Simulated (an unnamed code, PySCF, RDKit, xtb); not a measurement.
# Which structure has the formula CH6BLiOSi?, part 3 of 3

Given the formula CH6BLiOSi and nothing else, which arrangement of the atoms is the most stable in the gas at 298.15 K, and what are its properties?

xtb, the unnamed code and PySCF; isolated molecules. Earlier steps stand in the parts before.

## 14. Density, orbitals and dipole (PBE0/def2-TZVPD)

input.yaml reads:

```yaml
crystal:
  periodic: [false, false, false]
  atoms:
    - {symbol: C, position_ang: [1.311532, -0.167421, 0.483928]}
    - {symbol: B, position_ang: [0.005948, 0.391656, -0.349961]}
    - {symbol: Li, position_ang: [-0.860987, -0.162995, -2.238344]}
    - {symbol: O, position_ang: [0.668975, 0.519343, -1.824211]}
    - {symbol: Si, position_ang: [2.198339, 0.192726, -1.122027]}
    - {symbol: H, position_ang: [3.097337, 1.402880, -1.169256]}
    - {symbol: H, position_ang: [2.904719, -0.918640, -1.869540]}
    - {symbol: H, position_ang: [1.284465, -1.239969, 0.759239]}
    - {symbol: H, position_ang: [1.617718, 0.428303, 1.364186]}
    - {symbol: H, position_ang: [-0.477228, 1.468531, 0.004108]}
    - {symbol: H, position_ang: [-0.941393, -0.465598, -0.500734]}
basis:
  gaussian:
    orbitals: def2-TZVPD
hamiltonian:
  xc: pbe0
output:
  forces: true
  orbitals: {seedname: orbitals}
```

Started as:

```console
$ dft run input.yaml --threads 2 --pin off --max-ram 4350MiB --events-out events.jsonl --progress --plain --runs-dir runs
```

The log of the run, shortened:

```text
Warning: RAYON_NUM_THREADS=2 ignored (pool sized by the plan → 2); use --threads N
Functional definition: PBE0
  name "PBE0"
[...]
1290 factors; their error is unknown
[...]
mean field -11936.44130498 eV, -438.6561271475 hartree, gradient 1.8e-5 eV, S^2 0.000000; 0 other end points of the search recorded, 0 dependent functions left out
[...]
reference -11936.44135625 eV, -438.6561290315 hartree; 21, 21 occupied and 207, 207 virtual orbitals, 1290 factors
[...]
Atom 6 at     2.904719    -0.918640    -1.869540 Å, force    -0.157977     0.240652     0.165146 eV/Å
Atom 7 at     1.284465    -1.239969     0.759239 Å, force     0.012023     0.525474    -0.130381 eV/Å
Atom 8 at     1.617718     0.428303     1.364186 Å, force    -0.154362    -0.300412    -0.437918 eV/Å
Atom 9 at    -0.477228     1.468531     0.004108 Å, force     0.174626    -0.362423    -0.152168 eV/Å
Atom 10 at    -0.941393    -0.465598    -0.500734 Å, force     0.223072     0.222137     0.057797 eV/Å
Dipole moment:    -0.604678    -0.406611    -0.756403 e Å
```

It took 7.5 s on 2 threads of Intel Xeon at 2.70GHz, shared host; peak memory 0.62 GiB.

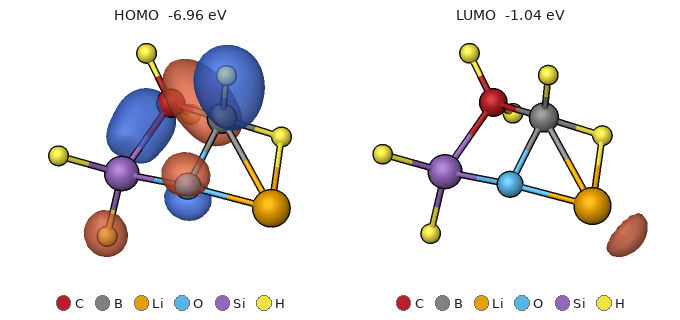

Frontier orbitals of this run, surfaces at ±0.2 Å^-3/2.

## 15. Frequencies after a tight-binding relaxation (GFN2-xTB)

start.xyz reads:

```xyz
11
c253b
C      1.311532    -0.167421     0.483928
B      0.005948     0.391656    -0.349961
Li    -0.860987    -0.162995    -2.238344
O      0.668975     0.519343    -1.824211
Si     2.198339     0.192726    -1.122027
H      3.097337     1.402880    -1.169256
H      2.904719    -0.918640    -1.869540
H      1.284465    -1.239969     0.759239
H      1.617718     0.428303     1.364186
H     -0.477228     1.468531     0.004108
H     -0.941393    -0.465598    -0.500734
```

Started as:

```console
$ xtb start.xyz --gfn 2 --ohess tight
```

The log of the run, shortened:

```text
[...]
         ::                     SUMMARY                     ::
         :::::::::::::::::::::::::::::::::::::::::::::::::::::
         :: total energy             -12.582588594172 Eh    ::
         :: gradient norm              0.000200875256 Eh/a0 ::
         :: HOMO-LUMO gap              3.186910891340 eV    ::
         ::.................................................::
         :: SCC energy               -12.696304911315 Eh    ::
         :: -> isotropic ES            0.104132426137 Eh    ::
         :: -> anisotropic ES          0.006375233002 Eh    ::
         :: -> anisotropic XC         -0.000062571634 Eh    ::
         :: -> dispersion             -0.007348150776 Eh    ::
         :: repulsion energy           0.113716317143 Eh    ::
         :: add. restraining           0.000000000000 Eh    ::
         :: total charge               0.000000000000 e     ::
         :::::::::::::::::::::::::::::::::::::::::::::::::::::
[...]
          | TOTAL ENERGY              -12.582588594176 Eh   |
          | TOTAL ENTHALPY            -12.507127337074 Eh   |
          | TOTAL FREE ENERGY         -12.544143135127 Eh   |
          | GRADIENT NORM               0.000200892762 Eh/α |
[...]
```

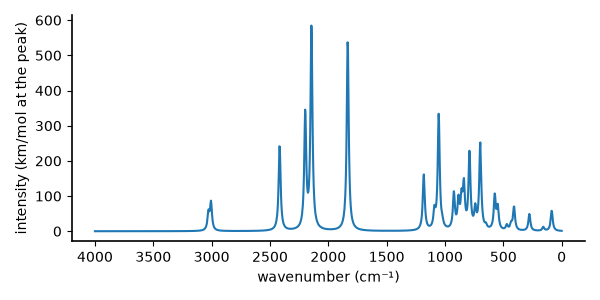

Harmonic infrared spectrum, unscaled, lines broadened by 10 cm⁻¹.

## 16. Electronic excitations (TD-PBE0/def2-SVPD)

An in-house driver calls PySCF's response routines at TD-PBE0/def2-SVPD; it has no typed input.

The log of the run:

```text
coarse grid: 9680 points
cycle   1  E = -438.1871420938  dE =  2.817e-01  |g| = 8.164e-01  |ddm| = 3.817e+00
cycle   2  E = -437.8022018316  dE =  3.849e-01  |g| = 1.569e+00  |ddm| = 2.566e+00
cycle   3  E = -438.3328669208  dE = -5.307e-01  |g| = 1.321e-01  |ddm| = 1.617e+00
cycle   4  E = -438.3354311617  dE = -2.564e-03  |g| = 8.066e-02  |ddm| = 2.507e-01
cycle   5  E = -438.3371528453  dE = -1.722e-03  |g| = 7.492e-03  |ddm| = 9.127e-02
cycle   6  E = -438.3371679322  dE = -1.509e-05  |g| = 1.820e-03  |ddm| = 1.513e-02
cycle   7  E = -438.3371689601  dE = -1.028e-06  |g| = 3.208e-04  |ddm| = 3.509e-03
final grid: 88632 points
cycle   8  E = -438.3976905939  dE = -1.054e-04  |g| = 8.704e-03  |ddm| = 7.761e-02
cycle   9  E = -438.3976661029  dE =  2.449e-05  |g| = 1.403e-02  |ddm| = 2.251e-02
cycle  10  E = -438.3977072936  dE = -4.119e-05  |g| = 1.304e-03  |ddm| = 1.413e-02
cycle  11  E = -438.3977076471  dE = -3.535e-07  |g| = 4.014e-04  |ddm| = 2.076e-03
cycle  12  E = -438.3977076887  dE = -4.166e-08  |g| = 8.601e-05  |ddm| = 5.692e-04
cycle  13  E = -438.3977076905  dE = -1.786e-09  |g| = 2.883e-05  |ddm| = 1.452e-04
cycle  14  E = -438.3977076908  dE = -2.366e-10  |g| = 2.889e-06  |ddm| = 4.562e-05
converged SCF energy = -438.3977076908

Static polarisability (au): isotropic 65.135, principal 58.117 62.444 74.844

Singlet excitations
state   eV       nm        f      main configurations
  1   4.9803    248.9   0.00433   H->L 0.80, H-1->L 0.18
  2   5.2067    238.1   0.04757   H-1->L 0.80, H->L 0.18
  3   6.1051    203.1   0.01933   H->L+1 0.45, H->L+2 0.45
  4   6.2171    199.4   0.00255   H->L+1 0.45, H->L+2 0.40
  5   6.2937    197.0   0.01199   H-1->L+2 0.47, H-1->L+1 0.33, H-2->L 0.11
  6   6.3587    195.0   0.00849   H-2->L 0.61, H-1->L+1 0.33
  7   6.4210    193.1   0.02500   H-1->L+2 0.33, H-1->L+1 0.28, H-2->L 0.25
  8   6.7870    182.7   0.01244   H->L+3 0.76, H-3->L 0.10

Triplet excitations (Tamm-Dancoff, eV): 4.9005 5.0753 5.7945
```

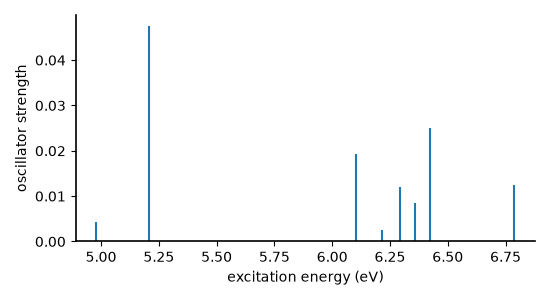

Vertical excitations as sticks.

The roots found:

| excited state | energy (eV) | strength |
| --- | --- | --- |
| 1 | 4.980 | 0.0043 |
| 2 | 5.207 | 0.0476 |
| 3 | 6.105 | 0.0193 |
| 4 | 6.217 | 0.0026 |
| 5 | 6.294 | 0.0120 |
| 6 | 6.359 | 0.0085 |
| 7 | 6.421 | 0.0250 |
| 8 | 6.787 | 0.0124 |

## 17. NMR shieldings (GIAO PBE0/pcSseg-1)

An in-house driver calls PySCF's response routines at GIAO PBE0/pcSseg-1; it has no typed input.

The log of the run:

```text
coarse grid: 9680 points
cycle   1  E = -438.3732508337  dE =  3.108e-01  |g| = 8.560e-01  |ddm| = 2.788e+00
cycle   2  E = -437.9960944834  dE =  3.772e-01  |g| = 1.595e+00  |ddm| = 2.405e+00
cycle   3  E = -438.5225469297  dE = -5.265e-01  |g| = 1.447e-01  |ddm| = 1.779e+00
cycle   4  E = -438.5256525777  dE = -3.106e-03  |g| = 8.193e-02  |ddm| = 1.808e-01
cycle   5  E = -438.5273644433  dE = -1.712e-03  |g| = 8.633e-03  |ddm| = 8.271e-02
cycle   6  E = -438.5273819619  dE = -1.752e-05  |g| = 2.308e-03  |ddm| = 1.106e-02
cycle   7  E = -438.5273834165  dE = -1.455e-06  |g| = 3.787e-04  |ddm| = 2.753e-03
final grid: 88632 points
cycle   8  E = -438.5575564201  dE = -1.113e-04  |g| = 9.120e-03  |ddm| = 2.253e-02
cycle   9  E = -438.5575317540  dE =  2.467e-05  |g| = 1.463e-02  |ddm| = 1.675e-02
cycle  10  E = -438.5575735412  dE = -4.179e-05  |g| = 1.340e-03  |ddm| = 1.060e-02
cycle  11  E = -438.5575738982  dE = -3.570e-07  |g| = 3.942e-04  |ddm| = 1.664e-03
cycle  12  E = -438.5575739366  dE = -3.834e-08  |g| = 9.324e-05  |ddm| = 4.904e-04
cycle  13  E = -438.5575739386  dE = -1.975e-09  |g| = 2.955e-05  |ddm| = 1.047e-04
cycle  14  E = -438.5575739388  dE = -2.357e-10  |g| = 2.444e-06  |ddm| = 3.032e-05
converged SCF energy = -438.5575739388

GIAO shielding tensors (ppm)
atom      isotropic    diamagn.    paramagn.     s11        s22        s33       span
  0 C      181.895     251.657     -69.762    159.268    190.454    195.963     36.695
  1 B      101.269     189.370     -88.101     75.096     99.240    129.471     54.374
  2 Li      90.460     100.630     -10.170     85.301     87.665     98.414     13.112
  3 O      292.871     397.483    -104.612    259.768    303.318    315.527     55.759
  4 Si     337.773     877.297    -539.524    265.206    330.038    418.073    152.868
  5 H       25.249      27.392      -2.143     22.293     23.916     29.538      7.245
  6 H       25.289      27.491      -2.203     21.947     23.898     30.021      8.075
  7 H       30.047      30.279      -0.233     26.296     28.257     35.586      9.290
  8 H       30.219      29.856       0.363     26.136     28.110     36.412     10.276
  9 H       27.151      29.600      -2.449     24.374     26.821     30.259      5.886
 10 H       27.782      31.369      -3.586     24.279     27.435     31.632      7.353
```

Isotropic shieldings (absolute, not shifts):

```
atoms  shielding (ppm)
   C1            181.9
   B2            101.3
  Li3             90.5
   O4            292.9
  Si5            337.8
   H6            25.25
   H7            25.29
   H8            30.05
   H9            30.22
  H10            27.15
  H11            27.78
```

## 18. The cation at the same geometry (PBE0/def2-TZVPD)

input.yaml, as its differences from that of step 14:

```diff
@@ -17,6 +17,7 @@
     orbitals: def2-TZVPD
+total_charge: 1
+magnetization:
+  spin_polarized: true
+  initial_magnetization: 1
 hamiltonian:
-  xc: pbe0
-output:
-  forces: true
-  orbitals: {seedname: orbitals}
+  xc: {name: PBE0}
```

Started as:

```console
$ dft run input.yaml --threads 2 --pin off --max-ram 4350MiB --events-out events.jsonl --progress --plain --runs-dir runs
```

The log of the run, shortened:

```text
Warning: RAYON_NUM_THREADS=2 ignored (pool sized by the plan → 2); use --threads N
Functional definition: PBE0
  name "PBE0"
[...]
1290 factors; their error is unknown
[...]
mean field -11927.48540070 eV, -438.3270037358 hartree, gradient 1.3e-5 eV, S^2 0.757384; 4 other end points of the search recorded, 0 dependent functions left out
reference -11927.48544212 eV, -438.3270052580 hartree; 21, 20 occupied and 207, 208 virtual orbitals, 1290 factors
Total energy: -11927.48544212 eV, -438.3270052580 hartree
```

Run time: 27 s. Hardware: 2 threads of Intel Xeon at 2.70GHz, shared host; peak memory 0.99 GiB.

Difference from the parent: 8.96 eV.

## 19. The anion at the same geometry (PBE0/def2-TZVPD)

input.yaml, as its differences from that of step 18:

```diff
@@ -17,3 +17,3 @@
     orbitals: def2-TZVPD
-total_charge: 1
+total_charge: -1
 magnetization:
@@ -23 +23,3 @@
   xc: {name: PBE0}
+scf:
+  lower_state_search: "off"
```

Started as:

```console
$ dft run input.yaml --threads 2 --pin off --max-ram 4350MiB --events-out events.jsonl --progress --plain --runs-dir runs
```

The log of the run, shortened:

```text
Warning: RAYON_NUM_THREADS=2 ignored (pool sized by the plan → 2); use --threads N
Functional definition: PBE0
  name "PBE0"
[...]
1290 factors; their error is unknown
[...]
mean field -11936.77390431 eV, -438.6683499475 hartree, gradient 9.0e-6 eV, S^2 0.750072; 0 other end points of the search recorded, 0 dependent functions left out
reference -11936.77397768 eV, -438.6683526438 hartree; 22, 21 occupied and 206, 207 virtual orbitals, 1290 factors
Total energy: -11936.77397768 eV, -438.6683526438 hartree
Checks for a lower state left out: stability, starts, cluster_reference, orbital_swaps, neighbouring_geometries, increment
```

Wall time 8.7 s (2 threads of Intel Xeon at 2.70GHz, shared host); peak memory 0.68 GiB.

Parent less the species with the added electron: 0.33 eV.

## 20. The triplet at the same geometry (PBE0/def2-TZVPD)

input.yaml, as its differences from that of step 19:

```diff
@@ -17,9 +17,6 @@
     orbitals: def2-TZVPD
-total_charge: -1
 magnetization:
   spin_polarized: true
-  initial_magnetization: 1
+  initial_magnetization: 2
 hamiltonian:
   xc: {name: PBE0}
-scf:
-  lower_state_search: "off"
```

Started as:

```console
$ dft run input.yaml --threads 2 --pin off --max-ram 4350MiB --events-out events.jsonl --progress --plain --runs-dir runs
```

The log of the run, shortened:

```text
Warning: RAYON_NUM_THREADS=2 ignored (pool sized by the plan → 2); use --threads N
Functional definition: PBE0
  name "PBE0"
[...]
1290 factors; their error is unknown
[...]
mean field -11931.40935006 eV, -438.4712062149 hartree, gradient 4.7e-6 eV, S^2 2.007728; 8 other end points of the search recorded, 0 dependent functions left out
reference -11931.40940044 eV, -438.4712080665 hartree; 22, 20 occupied and 206, 208 virtual orbitals, 1290 factors
Total energy: -11931.40940044 eV, -438.4712080665 hartree
```

It took 41 s on 2 threads of Intel Xeon at 2.70GHz, shared host; peak memory 1 GiB.

It lies 5.03 eV above the singlet.

## 21. What came out

This closing draws on all 3 parts.

| quantity | value |
| --- | --- |
| lowest structure found | [H]1[Li]2[O]3[SiH2][CH2][BH]123 ‡, singlet, C1 |
| next finalist | [Li][O]BC[SiH3], singlet, 1.7 kcal/mol higher in G |
| share at equilibrium, among the finalists | 94.2 % |
| funnel | 109 starts, 90 minima at GFN2-xTB, 20 screening runs, 3 rescued, 6 relaxed, 3 ranked |
| harmonic wavenumbers, lowest and highest (PBE-D3(BJ)/def2-SVP) | 109 and 3091 cm⁻¹ |
| rotational constants, same geometry | 0.2388, 0.1584, 0.1083 cm⁻¹ |
| dipole moment (PBE0/def2-TZVPD) | 5.04 D |
| HOMO energy (PBE0/def2-TZVPD) | -6.96 eV |
| LUMO energy (PBE0/def2-TZVPD) | -1.04 eV |
| HOMO–LUMO gap (PBE0/def2-TZVPD) | 5.92 eV |
| lowest excitation (TD-PBE0/def2-SVPD) | 4.98 eV (f = 0.004) |
| strongest of the states computed, same level | 5.21 eV (f = 0.048) |
| lowest triplet excitation, same level, Tamm-Dancoff | 4.90 eV |
| vertical ionisation energy | 8.96 eV |
| vertical electron affinity | 0.33 eV |
| vertical triplet less singlet | +5.03 eV |

What this shows: The search ends on `[H]1[Li]2[O]3[SiH2][CH2][BH]123` ‡. The margin, 1.7 kcal/mol, is modest. PBE-D3(BJ)/def2-SVP and MP2/def2-SVP already put its bonding pattern lowest among the structures in one piece; HF/def2-SVP favours the singlet [Li][O]BC[SiH3]. 2 minima inside the window were never screened. The search is not exhaustive (a finite list of starts, one conformer a finalist), so a lower isomer can't be ruled out. Patterns outside the rules of the enumeration were met only by chance. Bonds to the alkali or alkaline-earth atom are largely ionic, and its place along soft bends is ill-defined. The lowest isomer need not be the one that is made and kept in a bottle, which depends on barriers.

‡ marks the bonded skeleton alone, with all bonds drawn single: no Lewis structure was assigned that passes a check against the bond lengths.
